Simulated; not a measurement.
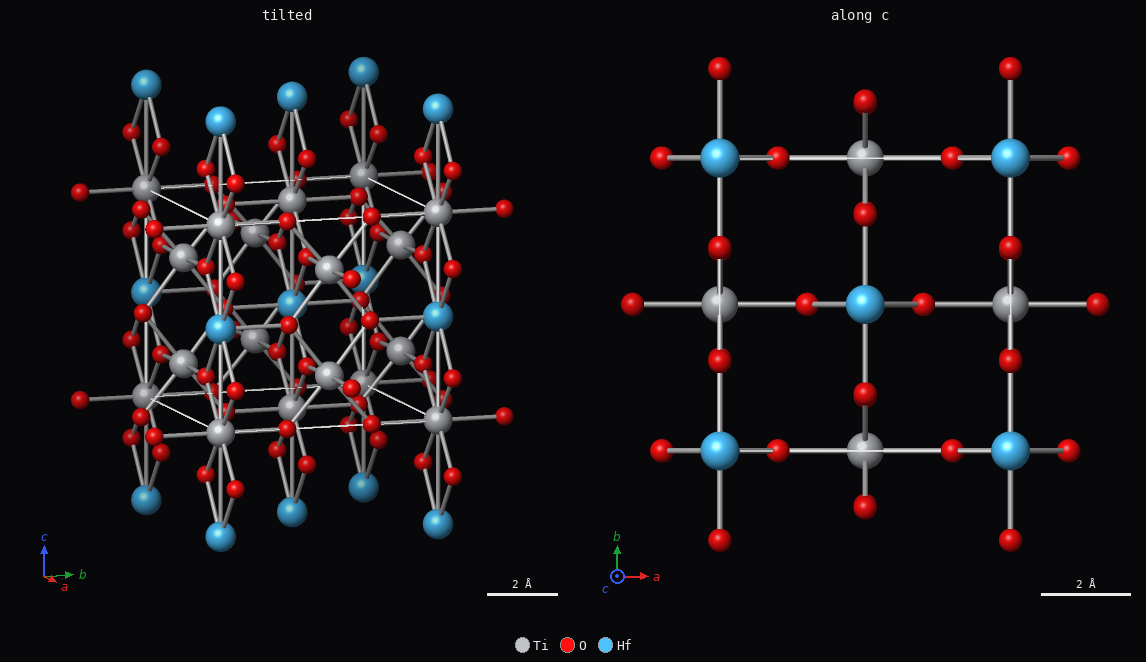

The figure gives a ball-and-stick picture of the atoms, viewed slightly off an axis and along the c axis. One conventional unit cell is framed, with atoms on its boundary repeated. Some atoms of the next cells are drawn as well.

HfTi$_{3}$O$_{8}$, space group Cmmm (No. 65), a = 6.560 Å, b = 6.607 Å, c = 6.053 Å, α = 90.00°, β = 90.00°, γ = 90.00°. Provenance: a structure type filled with these elements by a generator (whether the compound takes this form wasn't checked). Earlier steps of the study, as a rule a relaxation of our own, may have changed the cell and positions, so they can lie some per cent off the listed ones. An electronic-structure calculation with the program was run on it.

This one geometry was computed with an electronic-structure code (DFT, plane waves, PAW) at five levels of theory: r2SCAN, PBE0, PBE, PBE with spin-orbit coupling and HSE06. It was relaxed beforehand with r2SCAN.

Question: Which level gives the highest pressure at this volume, and what does that say about its equilibrium volume?

Answer: Highest: PBE (5.2 GPa) and PBE with spin-orbit coupling (5.1 GPa), which points to the largest equilibrium volume. Lowest, with the smallest volume: PBE0 (-2.0 GPa) and HSE06 (-1.9 GPa). Levels within 0.5 GPa of each other can't be told apart.

Question: How does the band gap change with the level of theory?

Answer: PBE: a gap of 2.01 eV, indirect; PBE with spin-orbit coupling: a gap of 2.01 eV, indirect; r2SCAN: a gap of 2.36 eV, indirect; HSE06: a gap of 3.52 eV, indirect; PBE0: a gap of 4.28 eV, indirect.

Question: Collect the results in a table.

Answer:
| level | cutoff (eV) | k-mesh of the run's cell | gap (eV) | pressure (GPa) |
| --- | --- | --- | --- | --- |
| r2SCAN | 500 | 6×6×4 | 2.36 | 0.0 |
| PBE0 | 420 | 4×4×4 | 4.28 | -2.0 |
| PBE | 420 | 6×6×4 | 2.01 | 5.2 |
| PBE with spin-orbit coupling | 420 | 6×6×4 | 2.01 | 5.1 |
| HSE06 | 420 | 4×4×4 | 3.52 | -1.9 |

Gaps are taken on the k-mesh, the band path or extra points of each run.

Time and hardware: 5 timed runs behind this (inputs of 12 atoms) took 5.5 to 96 s of wall time each (median 11 s), on one NVIDIA H100 GPU, with 2 threads of AMD EPYC 7R13 (Zen 3). Among them: PBE band structure, 5.5 s; r2SCAN single point, 7.6 s; HSE06 single point, 93 s; PBE0 single point, 96 s. This isn't a like-for-like benchmark. The hosts were shared with other jobs. The program was a development build.
